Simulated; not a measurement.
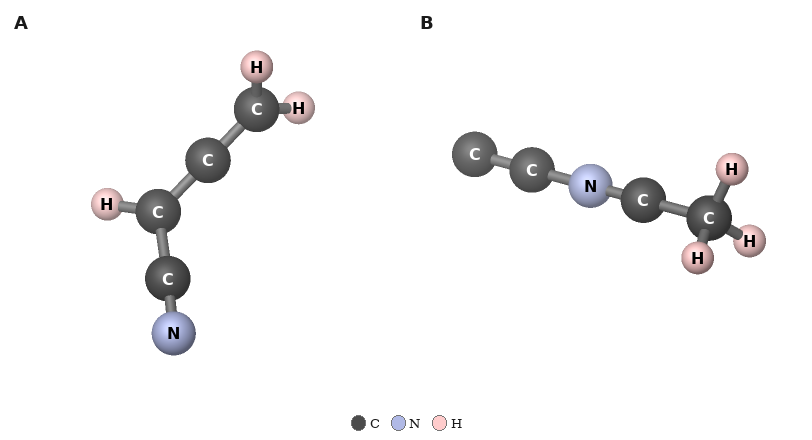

2 stationary structures of one formula. Geometries: PBE0-D4/def2-TZVP. Electronic energies: RHF-CCSD(T) (frozen core)/def2-TZVPP, without zero-point energy. No frequency run is at hand to confirm each as a minimum. Each is one conformer, not always the lowest.

### Which structure is the most stable?

A is lowest (Cs); B lies 73.5 kcal/mol above it.

Give E(B) − E(A) in kcal/mol at these levels too: r2SCAN-D4/def2-TZVPP; RHF-CCSD(T) (frozen core)/def2-TZVPP; ωB97M-V/def2-TZVPP; PBE0-D4/def2-TZVP; PBE0-D4/def2-TZVPP; PBE-D4/def2-TZVPP; B3LYP-D4/def2-TZVPP.

```
                               level  E(B) − E(A) (kcal/mol)
                r2SCAN-D4/def2-TZVPP                   +67.7
RHF-CCSD(T) (frozen core)/def2-TZVPP                   +73.5
                  ωB97M-V/def2-TZVPP                   +75.1
                   PBE0-D4/def2-TZVP                   +69.7
                  PBE0-D4/def2-TZVPP                   +69.7
                   PBE-D4/def2-TZVPP                   +65.0
                 B3LYP-D4/def2-TZVPP                   +69.1
```

Run times: 14 timed runs behind this (inputs of 8 atoms) took 2.7 to 78 s of wall time each (median 4.3 s), on 2 threads of Intel Xeon Platinum 8259CL. The hosts were shared with other jobs. The program was a development build.
